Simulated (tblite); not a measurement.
Frequency calculation, with input and output: C$_{8}$H$_{16}$B$_{2}$N$_{2}$

System: C$_{8}$H$_{16}$B$_{2}$N$_{2}$, SMILES CCCBN[BH2-][n+]1ccccc1.
Method: GFN2-xTB harmonic vibrations, gas phase (tblite 0.8.0).

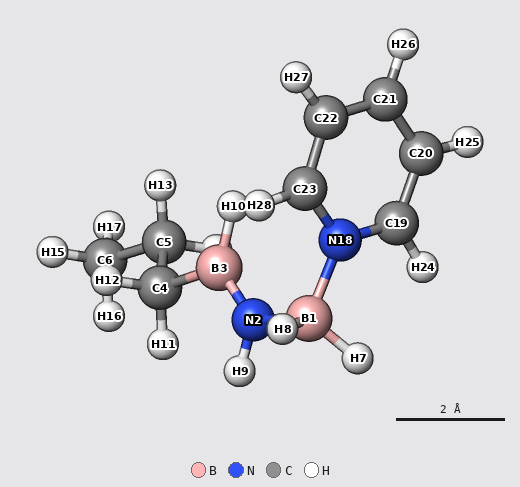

*The structure (ball-and-stick view, seen at a tilt; atoms are numbered from 1 in the order of the input).*

Bond lengths as drawn: B–C 1.60 Å, B–H 1.19 to 1.20 Å, B–N 1.37 to 1.57 Å, C–C 1.38 to 1.53 Å, C–H 1.08 to 1.10 Å, C–N 1.33 Å and H–N 1.01 Å.

## Input file
```
{"job": {"kind": "ir", "xc": "GFN2-xTB", "basis": "xTB"}, "charge": 0, "multiplicity": 1}
B      3.520615     0.395227    -0.382709
N      2.096009     0.365877     0.183339
B      0.850682     0.474281    -0.378441
C     -0.471573     0.455971     0.526042
C     -1.628296    -0.333822    -0.089776
C     -2.889495    -0.282142     0.767131
H      4.162639    -0.530067     0.023498
H      4.053958     1.452041    -0.195306
H      2.138799     0.263790     1.187072
H      0.734611     0.596919    -1.552887
H     -0.273138     0.055669     1.524798
H     -0.811091     1.486911     0.674332
H     -1.850443     0.067283    -1.081711
H     -1.324126    -1.376164    -0.219078
H     -3.218580     0.747355     0.898523
H     -2.699087    -0.705981     1.751698
H     -3.698506    -0.843778     0.302352
N      3.369158     0.217785    -1.939400
C      3.370123    -0.990609    -2.484828
C      3.107828    -1.195435    -3.826563
C      2.827562    -0.099707    -4.629194
C      2.818562     1.158214    -4.047034
C      3.089320     1.271246    -2.695477
H      3.588463    -1.810226    -1.817812
H      3.119333    -2.194085    -4.233317
H      2.617743    -0.225034    -5.680551
H      2.598405     2.039025    -4.628938
H      3.086310     2.225355    -2.192435
```

The first line tells a small driver script what to run in tblite; the rest is the geometry in Å.

Command:
```bash
OMP_NUM_THREADS=1 python <driver script> task.json out
```

## Output
```
mode    cm-1     km/mol
  1     -14.6      0.88
  2      14.8      3.36
  3      29.8      2.58
  4      50.0      2.51
  5      82.5      2.25
  6     109.8      2.60
  7     179.3      0.52
  8     207.7      4.21
  9     234.3      0.03
 10     295.1      1.08
 11     318.0      8.71
 12     341.8      1.77
 13     356.6      0.14
 14     434.4      1.10
 15     460.1      2.01
 16     567.9      3.63
 17     611.4     37.15
 18     616.6      7.31
 19     677.5     20.04
 20     701.2      6.01
 21     751.1     23.16
 22     753.9     36.54
 23     813.3      1.67
 24     839.3     17.12
 25     874.4      2.28
 26     888.5     18.08
 27     893.5     47.24
 28     914.1      0.43
 29     920.5      7.56
 30     925.9      0.38
 31     937.0      0.20
 32     974.1      8.05
 33     977.3      2.01
 34    1004.8      0.51
 35    1026.0     12.85
 36    1058.8     57.12
 37    1078.9     26.56
 38    1091.8      3.00
 39    1099.3     49.42
 40    1106.7      0.21
 41    1128.1      1.05
 42    1131.7    124.16
 43    1163.9      0.04
 44    1195.5      1.57
 45    1233.1      1.58
 46    1239.8     11.13
 47    1252.3     98.24
 48    1265.2      1.51
 49    1270.8      9.94
 50    1290.4      5.63
 51    1313.8      3.67
 52    1354.2      4.51
 53    1413.0      0.38
 54    1421.0     12.15
 55    1444.0      3.03
 56    1475.6    257.84
 57    1499.1      0.41
 58    1504.0      0.80
 59    1508.3      1.74
 60    1511.7      0.28
 61    1572.7      6.04
 62    1589.4     13.70
 63    2366.2    252.30
 64    2396.9    291.59
 65    2463.2    203.62
 66    2927.4     42.81
 67    2952.0     61.26
 68    2955.3     79.43
 69    2971.0     55.83
 70    3012.9     77.31
 71    3018.0     69.11
 72    3025.1     44.55
 73    3093.0      4.78
 74    3101.3      1.27
 75    3105.4      4.96
 76    3111.6     12.61
 77    3114.0      6.53
 78    3438.8     10.16
ZPE 610.468  H(298)-E 648.429  G(298)-E 505.722 kJ/mol  S 478.64 J/(mol K)
```

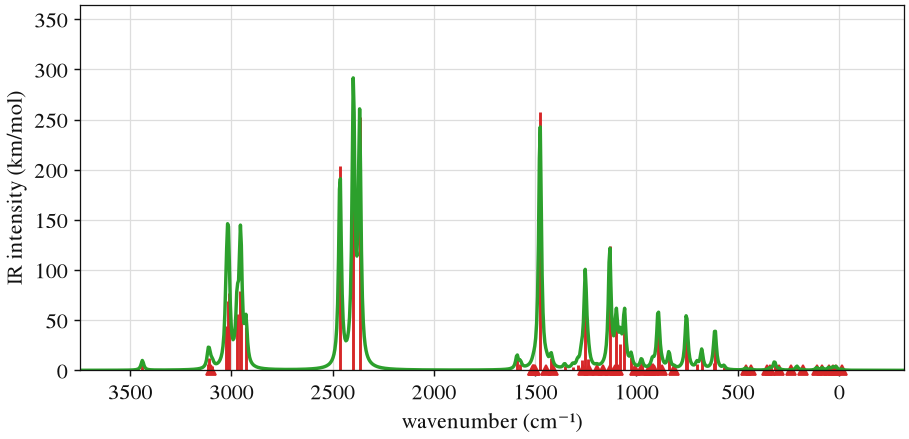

*Harmonic infrared spectrum, unscaled: sticks (degenerate modes added up, dark ones marked on the axis) with a Lorentzian envelope of 16 cm⁻¹ full width, scaled to the tallest stick; imaginary modes are drawn at negative wavenumbers.*

78 modes from 15i to 3439 cm⁻¹, 1 imaginary beyond 8i (15i cm⁻¹): not a clean minimum; so soft a mode can be a shallow saddle, an incomplete relaxation or noise of the force constants. The strongest line is at 2397 cm⁻¹ (292 km/mol).

## Results in brief

- outcome: converged
- total energy: −915.6057 eV
- zero-point energy: 145.9050 kcal/mol
- hardware: 1 CPU thread, shared host
- wall time: 1.4 s
- peak memory: 0.37 GiB

Hardware used: one thread of Arm Neoverse V2. The machine was shared with other jobs.
